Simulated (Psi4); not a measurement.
**CH4BI (SMILES CBI) at revPBE/def2-SVPD (core potential)**

Aim: the energy change on altering one bond length of CH4BI at revPBE/def2-SVPD (core potential), from 2 runs. 

The calculation is run with Psi4 1.11.

1 further run of the same task is left out (set aside as unsound or not needed).

**1. The molecule**

CH4BI: 7 atoms, total charge 0, spin state singlet. SMILES: `CBI`. Geometry: relaxed at PBE0-D4/def2-TZVP.

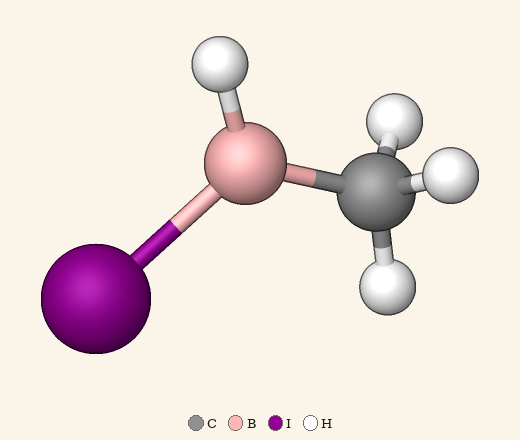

Viewed from a chosen angle; carbon grey, boron pink, iodine purple, hydrogen white.

**2. Energy and forces at revPBE/def2-SVPD (core potential)**

Contents of ch4bi.py:

```python
import psi4

psi4.set_memory(1600000000)
psi4.set_num_threads(1)
psi4.core.set_output_file('run.log', False)

molecule = psi4.geometry("""
0 1
C
B 1 1.54547
I 2 2.12367 1 122.21674
H 1 1.08921 2 115.77111 3 -1.19269
H 1 1.097959 4 108.97017 2 -122.67568
H 1 1.097464 4 109.1639 5 -113.91851
H 2 1.192028 1 123.16594 4 179.03058
symmetry c1
""")

psi4.set_options({
    'basis': 'def2-SVPD',
    'puream': True,
    'e_convergence': 1e-09,
    'd_convergence': 1e-08,
    'scf_type': 'pk',
    'dft_radial_points': 99,
    'dft_spherical_points': 590,
})

e_tot, wfn = psi4.gradient('revpbe', molecule=molecule, return_wfn=True)
psi4.oeprop(wfn, 'MAYER_INDICES', 'QUADRUPOLE', 'DIPOLE', title='REVPBE')
print('gradient / Eh bohr^-1')
print(e_tot.np.round(6))
print(f'energy = {wfn.energy():.10f} Eh')
```

The run is started by

```console
python ch4bi.py
```

run.log:

```text
[...]
    !!!  WARNING: ECP capability is in beta. Please check occupations closely.  !!!
[...]
  Running in c1 symmetry.
[...]
  Nuclear repulsion =   98.781448047319842
[...]
  Multiplicity = 1
[...]
  Nalpha       = 20
  Nbeta        = 20
[...]
    Number of basis functions: 107
[...]
   @RKS iter   1:  -362.41783322216060   -1.66184e+00   9.72770e-03 DIIS/ADIIS
[...]
   @RKS iter  12:  -363.05973865320692   -3.41061e-12   2.74773e-09 DIIS
[...]
    Orbital Energies [Eh]
    ---------------------
    Doubly Occupied:
       1A     -9.903809     2A     -6.610167     3A     -6.570695
       4A     -4.675865     5A     -4.669571     6A     -4.665258
       7A     -1.812867     8A     -1.811157     9A     -1.807723
      10A     -1.802370    11A     -1.801995    12A     -0.659776
      13A     -0.631555    14A     -0.430589    15A     -0.382487
      16A     -0.372751    17A     -0.323937    18A     -0.292415
      19A     -0.254108    20A     -0.227793
[...]
  @RKS Final Energy:  -363.05973865320692
   => Energetics <=
    Nuclear Repulsion Energy =             98.7814480473198415
    One-Electron Energy =                -800.8065040042600913
    Two-Electron Energy =                 372.1609781077871730
    DFT Exchange-Correlation Energy =     -33.1956608040538370
    Empirical Dispersion Energy =           0.0000000000000000
    VV10 Nonlocal Energy =                  0.0000000000000000
    Total Energy =                       -363.0597386532069208
[...]
  -Total Gradient:
     Atom            X                  Y                   Z
    ------   -----------------  -----------------  -----------------
       1       -0.000105147861     0.001462447630    -0.002718335077
       2       -0.000004941310     0.000756732741     0.000569946518
       3       -0.000009798760     0.007192803123    -0.005177220663
       4       -0.000175365808     0.009108392929     0.005357778391
       5        0.007724526304    -0.005193990561     0.003569042396
       6       -0.007455657958    -0.005599379806     0.003634932009
       7        0.000026492989    -0.007725592398    -0.005227904361
[...]
 Multipole Moments:
 ------------------------------------------------------------------------------------
     Multipole            Electronic (a.u.)      Nuclear  (a.u.)        Total (a.u.)
 ------------------------------------------------------------------------------------
 L = 1.  Multiply by 2.5417464519 to convert [e a0] to [Debye]
 Dipole X            :          0.0194116           -0.0219947           -0.0025831
 Dipole Y            :        -28.4187604           28.6841468            0.2653864
 Dipole Z            :         32.2362667          -32.6815583           -0.4452915
 Magnitude           :                                                    0.5183832
 L = 2.  Multiply by 1.3450342976 to convert [e a0^2] to [Debye ang]
 Quadrupole XX       :        -35.4099661            5.4021514          -30.0078148
 Quadrupole XY       :          0.0875523           -0.0928354           -0.0052831
[...]
```

The script printed:

```text
gradient / Eh bohr^-1
[[-1.050e-04  1.462e-03 -2.718e-03]
 [-5.000e-06  7.570e-04  5.700e-04]
 [-1.000e-05  7.193e-03 -5.177e-03]
 [-1.750e-04  9.108e-03  5.358e-03]
 [ 7.725e-03 -5.194e-03  3.569e-03]
 [-7.456e-03 -5.599e-03  3.635e-03]
 [ 2.600e-05 -7.726e-03 -5.228e-03]]
energy = -363.0597386532 Eh
```

Wall time 22 s (1 thread of Intel Xeon 6975P-C (Granite Rapids), shared host); peak memory 0.61 GiB.

**3. The distorted shape: a single-point energy at revPBE/def2-SVPD (core potential)**

Contents of ch4bi.in:

```
memory 1600 MB

molecule mol {
  0 1
  C     -1.044381     0.071879    -0.608335
  B      0.712300    -0.201900     0.327400
  I      1.548000     1.263000     1.618000
  H     -1.552381     1.011779    -0.396435
  H     -0.880181    -0.008921    -1.690935
  H     -1.713681    -0.762621    -0.363235
  H      1.370000    -1.188400     0.204200
  symmetry c1
}

set {
  basis                def2-SVPD
  reference            rks
  puream               true
  e_convergence        1e-09
  d_convergence        1e-08
  scf_type             pk
  dft_radial_points    99
  dft_spherical_points 590
}

result, w = energy("revpbe", return_wfn=True)
oeprop(w, "WIBERG_LOWDIN_INDICES", "MULLIKEN_CHARGES", "LOWDIN_CHARGES", title="REVPBE")
print_variables()
```

The run is started by

```console
psi4 ch4bi.in ch4bi.out -n 1
```

ch4bi.out:

```text
[...]
    !!!  WARNING: ECP capability is in beta. Please check occupations closely.  !!!
[...]
  Running in c1 symmetry.
[...]
  Nuclear repulsion =   91.813623413097417
[...]
  Multiplicity = 1
[...]
  Nalpha       = 20
  Nbeta        = 20
[...]
    Number of basis functions: 107
[...]
   @RKS iter   1:  -362.42099355279663   -1.92388e+00   9.30133e-03 DIIS/ADIIS
[...]
   @RKS iter  12:  -363.01501637322735   -6.42331e-11   7.62114e-09 DIIS
[...]
    Orbital Energies [Eh]
    ---------------------
    Doubly Occupied:
       1A     -9.917061     2A     -6.621983     3A     -6.608112
       4A     -4.687882     5A     -4.681483     6A     -4.676748
       7A     -1.824837     8A     -1.823159     9A     -1.819378
      10A     -1.813972    11A     -1.813535    12A     -0.657297
      13A     -0.605845    14A     -0.435245    15A     -0.355979
      16A     -0.344758    17A     -0.317320    18A     -0.284752
      19A     -0.264974    20A     -0.230091
[...]
  @RKS Final Energy:  -363.01501637322735
   => Energetics <=
    Nuclear Repulsion Energy =             91.8136234130974174
    One-Electron Energy =                -786.7011835620211286
    Two-Electron Energy =                 364.9533518282293016
    DFT Exchange-Correlation Energy =     -33.0808080525329231
    Empirical Dispersion Energy =           0.0000000000000000
    VV10 Nonlocal Energy =                  0.0000000000000000
    Total Energy =                       -363.0150163732273541
[...]
 Multipole Moments:
 ------------------------------------------------------------------------------------
     Multipole            Electronic (a.u.)      Nuclear  (a.u.)        Total (a.u.)
 ------------------------------------------------------------------------------------
 L = 1.  Multiply by 2.5417464519 to convert [e a0] to [Debye]
 Dipole X            :         29.9461365          -30.0068324           -0.0606959
 Dipole Y            :         20.7087640          -20.7790059           -0.0702419
 Dipole Z            :         29.4269370          -29.5039043           -0.0769673
 Magnitude           :                                                    0.1205898
[...]
  Mulliken Charges: (a.u.)
   Center  Symbol    Alpha    Beta     Spin     Total
       1     C     2.96289  2.96289  0.00000  0.07422
       2     B     2.60023  2.60023  0.00000 -0.20046
       3     I    12.57451 12.57451  0.00000 -0.14902
       4     H     0.53688  0.53688  0.00000 -0.07376
       5     H     0.51911  0.51911  0.00000 -0.03821
       6     H     0.51992  0.51992  0.00000 -0.03983
       7     H     0.28647  0.28647  0.00000  0.42706
   Total alpha = 20.00000, Total beta = 20.00000, Total charge =  0.00000
  Lowdin Charges: (a.u.)
[...]
```

Run time: 16 s. Hardware: 1 thread of Intel Xeon 6975P-C (Granite Rapids), shared host; peak memory 0.61 GiB.

**4. Results**

At revPBE/def2-SVPD (core potential):

```
                                                         quantity          value
                                        first shape: total energy  -363.05974 Eh
                                       first shape: dipole moment         1.32 D
                                         first shape: HOMO energy       -6.20 eV
                                         first shape: LUMO energy       -2.48 eV
                                       first shape: HOMO–LUMO gap        3.72 eV
                            first shape: largest force on an atom     0.543 eV/Å
                                    distorted shape: total energy  -363.01502 Eh
                                   distorted shape: dipole moment         0.31 D
                                     distorted shape: HOMO energy       -6.26 eV
                                     distorted shape: LUMO energy       -2.93 eV
                                   distorted shape: HOMO–LUMO gap        3.33 eV
energy change with the C1–B2 bond stretched from 1.545 to 2.009 Å       1.217 eV
```

**Reading.** With the C1–B2 bond stretched from 1.545 to 2.009 Å the energy rises by 1.22 eV (28 kcal/mol). The first shape isn't relaxed at this level, so the change isn't measured from a minimum. The largest force (first shape) is 0.54 eV/Å: the shape isn't a stationary point for this species at this level.
